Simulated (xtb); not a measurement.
## Energy and gradient calculation, with input and output: CH4S2Si

The run: energy and gradient calculation of CH4S2Si, SMILES CS[Si]S. Method and program: GFN2-xTB (xtb 6.7.1).

The geometry was optimised with GFN2-xTB.

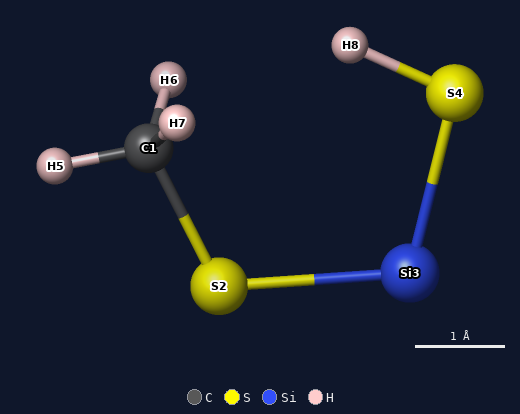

Fig. 1: The structure as given in the input (ball-and-stick view, seen at a tilt; atoms are numbered from 1 in the order of the input).

## Input (struc.xyz)
```
8

C     -0.074669     1.079173    -0.302795
S      0.162302     0.653663     1.458080
Si     0.300427    -1.487680     1.795500
S      0.104573    -2.443269    -0.149598
H     -0.129603     2.161770    -0.337392
H     -1.005326     0.651948    -0.666538
H      0.775393     0.735296    -0.885979
H     -0.040797    -1.407801    -0.966978
```

## File xtb.inp
```
$chrg 0
$spin 0
$end
```

Command:
```bash
xtb --grad --gfn 2 --acc 0.0001 -I xtb.inp -- struc.xyz > out.txt
```

## Log
```
* xtb version 6.7.1
   ID    Z sym.   atoms
    1    6 C      1
    2   16 S      2, 4
    3   14 Si     3
    4    1 H      5-8

           -------------------------------------------------
          |                Calculation Setup                |
           -------------------------------------------------

          program call               : xtb --grad --gfn 2 --acc 0.0001 -I xtb.inp -- struc.xyz
          coordinate file            : struc.xyz
          omp threads                :                     1

           -------------------------------------------------
          |                 G F N 2 - x T B                 |
           -------------------------------------------------

      * Hamiltonian:
        H0-scaling (s, p, d)           1.850000    2.230000    2.230000
        zeta-weighting                 0.500000
      * Dispersion:
        s8                             2.700000
        a1                             0.520000
        a2                             5.000000
        s9                             5.000000
      * Repulsion:
        kExp                           1.500000    1.000000
        rExp                           1.000000
      * Coulomb:
        alpha                          2.000000
        third order                    shell-resolved
        anisotropic                    true
        a3                             3.000000
        a5                             4.000000
        cn-shift                       1.200000
        cn-exp                         4.000000
        max-rad                        5.000000

          ...................................................
          :                      SETUP                      :
          :.................................................:
          :  # basis functions                  38          :
          :  # atomic orbitals                  35          :
          :  # shells                           15          :
          :  # electrons                        24          :
          :  max. iterations                   250          :
          :  Hamiltonian                  GFN2-xTB          :
          :  restarted?                      false          :
          :  GBSA solvation                  false          :
          :  PC potential                    false          :
          :  electronic temp.          300.0000000     K    :
          :  accuracy                    0.0001000          :
          :  -> integral cutoff          0.6500000E+02      :
          :  -> integral neglect         0.1000000E-11      :
          :  -> SCF convergence          0.1000000E-09 Eh   :
          :  -> wf. convergence          0.1000000E-07 e    :
          :  Broyden damping             0.4000000          :
          :  net charge                          0          :
          :  unpaired electrons                  0          :
          ...................................................

 iter      E             dE          RMSdq      gap      omega  full diag
   1    -12.4351708 -0.124352E+02  0.715E+00    2.60       0.0  T
   2    -12.4732242 -0.380534E-01  0.398E+00    2.37       1.0  T
   3    -12.4739005 -0.676372E-03  0.231E+00    2.49       1.0  T
   4    -12.4726030  0.129750E-02  0.139E+00    2.38       1.0  T
   5    -12.4731891 -0.586071E-03  0.111E+00    2.55       1.0  T
   6    -12.4752891 -0.209996E-02  0.558E-01    2.54       1.0  T
   7    -12.4765967 -0.130763E-02  0.144E-01    2.50       1.0  T
   8    -12.4766177 -0.209700E-04  0.662E-02    2.50       1.0  T
   9    -12.4766268 -0.916511E-05  0.434E-02    2.50       1.0  T
  10    -12.4766305 -0.365323E-05  0.993E-03    2.50       3.6  T
  11    -12.4766305  0.226882E-07  0.495E-03    2.50       7.1  T
  12    -12.4766305 -0.467662E-07  0.189E-03    2.50      18.7  T
  13    -12.4766305 -0.762418E-08  0.266E-04    2.50     132.8  T
  14    -12.4766305 -0.167352E-09  0.136E-04    2.50     259.7  T
  15    -12.4766305 -0.832454E-10  0.806E-06    2.50    4387.8  T
  16    -12.4766305  0.142109E-13  0.700E-06    2.50    5054.3  T
  17    -12.4766305  0.373035E-13  0.375E-06    2.50    9439.8  T
  18    -12.4766305 -0.550671E-13  0.559E-07    2.50   63229.5  T
  19    -12.4766305 -0.177636E-13  0.334E-07    2.50  100000.0  T
  20    -12.4766305  0.284217E-13  0.773E-08    2.50  100000.0  T
  21    -12.4766305 -0.444089E-13  0.475E-08    2.50  100000.0  T

   *** convergence criteria satisfied after 21 iterations ***

         #    Occupation            Energy/Eh            Energy/eV
      -------------------------------------------------------------
         1        2.0000           -0.7391175             -20.1124
       ...           ...                  ...                  ...
         6        2.0000           -0.5137938             -13.9810
         7        2.0000           -0.4877151             -13.2714
         8        2.0000           -0.4742628             -12.9053
         9        2.0000           -0.4067320             -11.0677
        10        2.0000           -0.3951024             -10.7513
        11        2.0000           -0.3794633             -10.3257
        12        2.0000           -0.3679799             -10.0132 (HOMO)
        13                         -0.2762414              -7.5169 (LUMO)
        14                         -0.2235345              -6.0827
        15                         -0.2020860              -5.4990
        16                         -0.1693391              -4.6080
        17                         -0.1477918              -4.0216
       ...                                ...                  ...
        35                          0.6169175              16.7872
      -------------------------------------------------------------
                  HL-Gap            0.0917385 Eh            2.4963 eV
             Fermi-level           -0.3221107 Eh           -8.7651 eV

 SCC (total)                   0 d,  0 h,  0 min,  0.027 sec
 SCC setup                      ...        0 min,  0.000 sec (  0.574%)
 Dispersion                     ...        0 min,  0.000 sec (  0.231%)
 classical contributions        ...        0 min,  0.000 sec (  0.087%)
 integral evaluation            ...        0 min,  0.003 sec (  9.418%)
 iterations                     ...        0 min,  0.019 sec ( 71.575%)
 molecular gradient             ...        0 min,  0.005 sec ( 17.171%)
 printout                       ...        0 min,  0.000 sec (  0.811%)

         :::::::::::::::::::::::::::::::::::::::::::::::::::::
         ::                     SUMMARY                     ::
         :::::::::::::::::::::::::::::::::::::::::::::::::::::
         :: total energy             -12.394424140050 Eh    ::
         :: gradient norm              0.000015806672 Eh/a0 ::
         :: HOMO-LUMO gap              2.496331173724 eV    ::
         ::.................................................::
         :: SCC energy               -12.476628016964 Eh    ::
         :: -> isotropic ES            0.016288164899 Eh    ::
         :: -> anisotropic ES          0.000476217920 Eh    ::
         :: -> anisotropic XC          0.003425640004 Eh    ::
         :: -> dispersion             -0.006381023047 Eh    ::
         :: repulsion energy           0.082203876914 Eh    ::
         :: add. restraining           0.000000000000 Eh    ::
         :: total charge               0.000000000000 e     ::
         :::::::::::::::::::::::::::::::::::::::::::::::::::::

           -------------------------------------------------
          |                Property Printout                |
           -------------------------------------------------

    * Orbital Energies and Occupations

         #    Occupation            Energy/Eh            Energy/eV
      -------------------------------------------------------------
         1        2.0000           -0.7391175             -20.1124
         2        2.0000           -0.7130799             -19.4039
         3        2.0000           -0.6229509             -16.9514
         4        2.0000           -0.5994375             -16.3115
         5        2.0000           -0.5167404             -14.0612
         6        2.0000           -0.5137938             -13.9810
         7        2.0000           -0.4877151             -13.2714
         8        2.0000           -0.4742628             -12.9053
         9        2.0000           -0.4067320             -11.0677
        10        2.0000           -0.3951024             -10.7513
        11        2.0000           -0.3794633             -10.3257
        12        2.0000           -0.3679799             -10.0132 (HOMO)
        13                         -0.2762414              -7.5169 (LUMO)
        14                         -0.2235345              -6.0827
        15                         -0.2020860              -5.4990
        16                         -0.1693391              -4.6080
        17                         -0.1477918              -4.0216
        18                         -0.0814347              -2.2160
        19                         -0.0565304              -1.5383
        20                         -0.0549275              -1.4947
        21                         -0.0151320              -0.4118
        22                         -0.0114825              -0.3125
        23                         -0.0064689              -0.1760
       ...                                ...                  ...
        35                          0.6169175              16.7872
      -------------------------------------------------------------
                  HL-Gap            0.0917385 Eh            2.4963 eV
             Fermi-level           -0.3221107 Eh           -8.7651 eV

     #   Z          covCN         q      C6AA      α(0)
     1   6 C        3.743    -0.034    21.246     6.576
     2  16 S        1.843    -0.342   155.995    21.022
     3  14 Si       1.744     0.464   181.531    28.636
     4  16 S        1.796    -0.408   159.078    21.229
     5   1 H        0.925     0.059     2.207     2.323
     6   1 H        0.925     0.044     2.393     2.419
     7   1 H        0.925     0.044     2.394     2.420
     8   1 H        0.923     0.172     1.251     1.749

 Mol. C6AA /au·bohr⁶  :       2353.069036
 Mol. C8AA /au·bohr⁸  :     109963.818547
 Mol. α(0) /au        :         86.373290

Wiberg/Mayer (AO) data.
largest (>0.10) Wiberg bond orders for each atom

 ---------------------------------------------------------------------------
     #   Z sym  total        # sym  WBO       # sym  WBO       # sym  WBO
 ---------------------------------------------------------------------------
     1   6 C    3.982 --     2 S    0.988     7 H    0.983     6 H    0.983
                             5 H    0.981
     2  16 S    2.241 --     3 Si   1.171     1 C    0.988
     3  14 Si   2.420 --     4 S    1.177     2 S    1.171
     4  16 S    2.184 --     3 Si   1.177     8 H    0.935
     5   1 H    0.996 --     1 C    0.981
     6   1 H    0.998 --     1 C    0.983
     7   1 H    0.998 --     1 C    0.983
     8   1 H    0.970 --     4 S    0.935
 ---------------------------------------------------------------------------

Topologies differ in total number of bonds
Writing topology from bond orders to xtbtopo.mol

molecular dipole:
                 x           y           z       tot (Debye)
 q only:        0.035      -0.011       0.282
   full:       -0.072       0.420      -0.430       1.540
molecular quadrupole (traceless):
                xx          xy          yy          xz          yz          zz
 q only:        0.281      -0.788      -5.254       0.982      -8.351       4.973
  q+dip:        4.485      -0.281      -5.709      -0.144      -6.114       1.224
   full:        4.365      -0.277      -5.459      -0.152      -5.955       1.095

           -------------------------------------------------
          | TOTAL ENERGY              -12.394424140050 Eh   |
          | GRADIENT NORM               0.000015806672 Eh/α |
          | HOMO-LUMO GAP               2.496331173724 eV   |
           -------------------------------------------------

------------------------------------------------------------------------
------------------------------------------------------------------------
 total:
 *  cpu-time:     0 d,  0 h,  0 min,  0.045 sec
 * ratio c/w:     0.744 speedup
 SCF:
 *  cpu-time:     0 d,  0 h,  0 min,  0.023 sec
 * ratio c/w:     0.833 speedup
```

## Standard error
```
normal termination of xtb
```

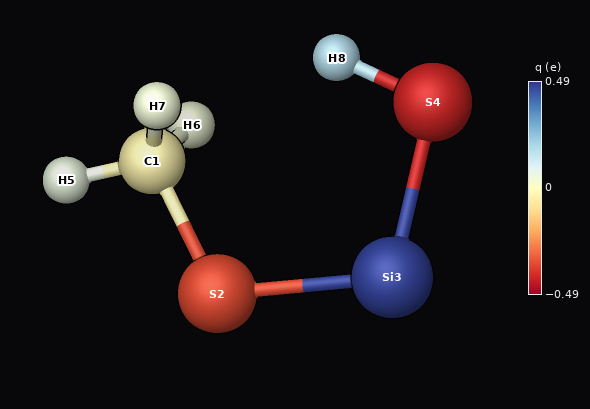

Fig. 2: Mulliken charges, as the colour of each atom (ball-and-stick view, seen at a tilt; atoms are numbered from 1 in the order of the input). By element: C −0.03, S −0.41 to −0.34, Si +0.46 and H +0.04 to +0.17 e.

## Results in brief

```tsv
quantity	value
outcome	converged
electrons treated	24
total energy	−12.394424 hartree
dispersion energy	−0.006381 hartree
basis functions	38
largest force	0.000 eV/Å
HOMO	−10.01 eV
LUMO	−7.52 eV
dipole moment	1.54 D
hardware	1 thread of Intel Xeon @ 2.50GHz (Skylake/Cascade Lake), 189 GiB of memory available, shared host
peak memory	0.069 GiB
```
